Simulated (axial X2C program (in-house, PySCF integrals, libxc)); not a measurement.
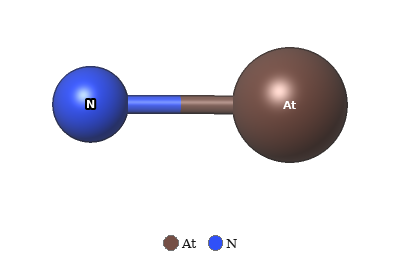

**Figure 1.** The molecule at the reference distance of 2.099 Å.

AtN: relativistic diatomic calculation

System: AtN, single determinant with M_S = 1 and |Λ| = 0.
Method: PBE0, spin-free X2C-1e, At dyall-cv3z, N dyall-av3z (cores contracted) (axial X2C program (in-house, PySCF integrals, libxc)).

The input:
```
{"zs": [85, 7], "q": 0, "bas": ["dyall-cv3z", "dyall-av3z"], "levels": ["PBE0", "HF", "TPSS"], "cc": true, "r0": 2.18, "thr": -1.0, "nmax": 90, "npts": 10, "nst": 2, "ntry": 6}
```

The line is the task of a batch: nuclear charges, charge, bases, the levels to run, a first guess of the distance and further settings. This report covers PBE0 without spin-orbit coupling. The log is that of the reference distance 2.099 Å, started from orbitals converged before.

The run was one of a batch that the task file lists, launched with:
```bash
python <driver script> task.json out
```

Log:
```
spin-free X2C-1e  PBE0
basis functions 205  fitting functions 1109  grid points 5078
iter        total energy     max residual
   1     -22928.306166009     6.80e-05
   2     -22928.306166014     4.77e-05
   3     -22928.306166031     7.65e-06
   4     -22928.306166031     2.62e-06
converged
one-electron -31591.89965468  Coulomb 8941.31101838  exact exchange -105.31520284  xc functional -322.40730092  nuclear repulsion 150.00497403
```

The points of the curve:

```tsv
R (Å)	E (hartree)	dipole (D; origin at the first atom, positive when the second is positive)	highest filled (eV)	lowest empty (eV)
1.826	−22928.281999	−2.49	−6.93	−2.55
1.910	−22928.297950	−2.32	−7.13	−2.63
1.973	−22928.304030	−2.17	−7.26	−2.68
2.036	−22928.306455	−2.02	−7.36	−2.73
2.099	−22928.306166	−1.87	−7.45	−2.78
2.172	−22928.303352	−1.69	−7.53	−2.82
2.246	−22928.298711	−1.51	−7.57	−2.99
2.340	−22928.291140	−1.29	−7.60	−3.45
2.456	−22928.281027	−1.01	−7.60	−3.93
2.624	−22928.267723	−0.62	−7.54	−4.42
```

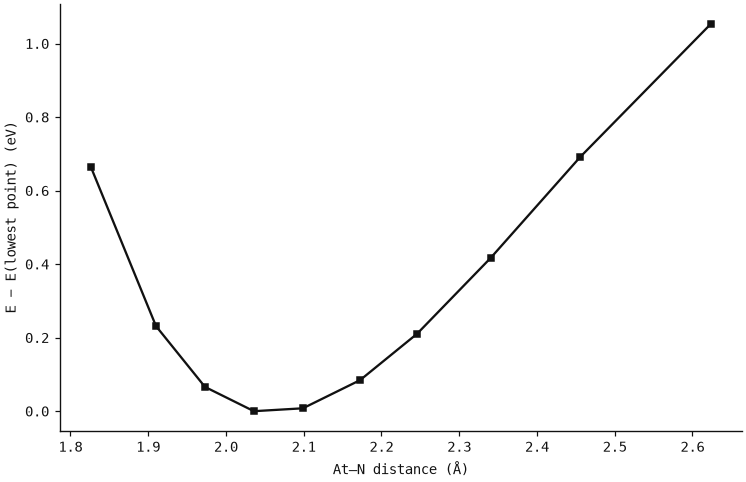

**Figure 2.** Energy at 10 bond lengths, for one set of occupations held fixed; the line joins the points. A polynomial of degree 6 through 9 points gives rₑ = 2.059 Å, ωₑ = 585.7 cm⁻¹, ωₑxₑ = 3.1 cm⁻¹ and Bₑ = 0.3029 cm⁻¹. The minimum lies 1.87 eV below At + N, each computed as one determinant at the same level.

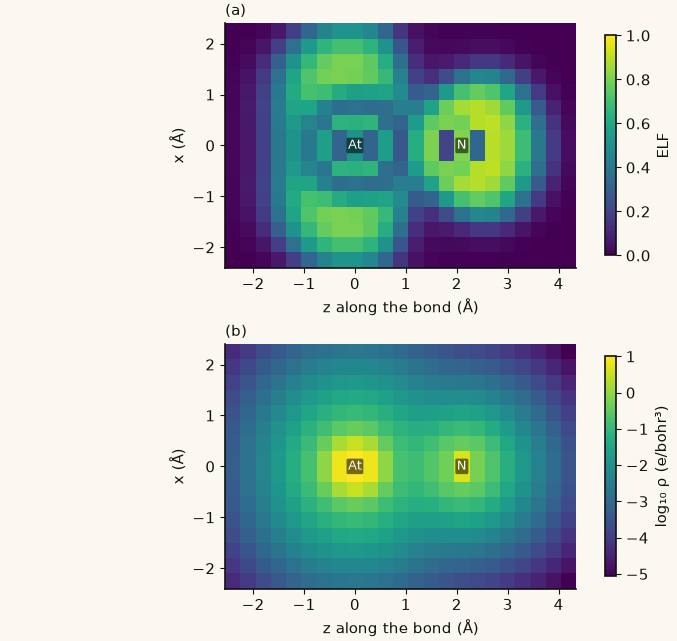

**Figure 3.** (a) electron localisation function; (b) electron density on a logarithmic scale, in a plane that holds the axis, at 2.10 Å, on points 0.3 Å apart (one half computed, the other mirrored); the structure near the nuclei is finer than these points.

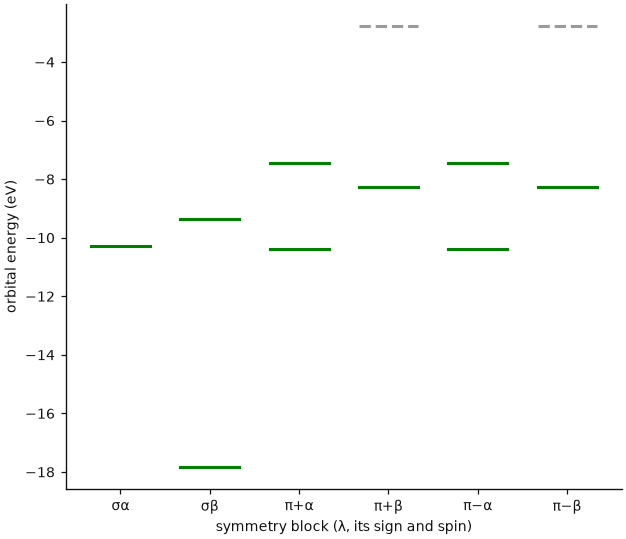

**Figure 4.** Orbital energies near the frontier at 2.10 Å, filled (solid) and empty (dashed); a label such as π−α means λ = −1 and α spin. The highest filled orbital (π−α; 71 % At p, 21 % N p) lies at −7.45 eV, the lowest empty one (π+β; 78 % N p, 12 % At p) at −2.78 eV.

Summary:

| quantity | value |
| --- | --- |
| outcome | converged |
| bond length rₑ | 2.059 Å |
| ωₑ | 585.7 cm⁻¹ |
| energy at the minimum | −22928.30662 hartree |
| depth below the fragments | 1.87 eV |
| largest ⟨S²⟩ along the curve | 2.36 |
| hardware | 1 thread of Arm Neoverse V2, 24 GiB of memory available, shared host |
| wall time | 9.9 s |
| peak memory | 0.8 GiB |

Remarks:

⟨S²⟩ reaches 2.36 where a pure state of this multiplicity has 2.00, so the determinant is spin-contaminated.
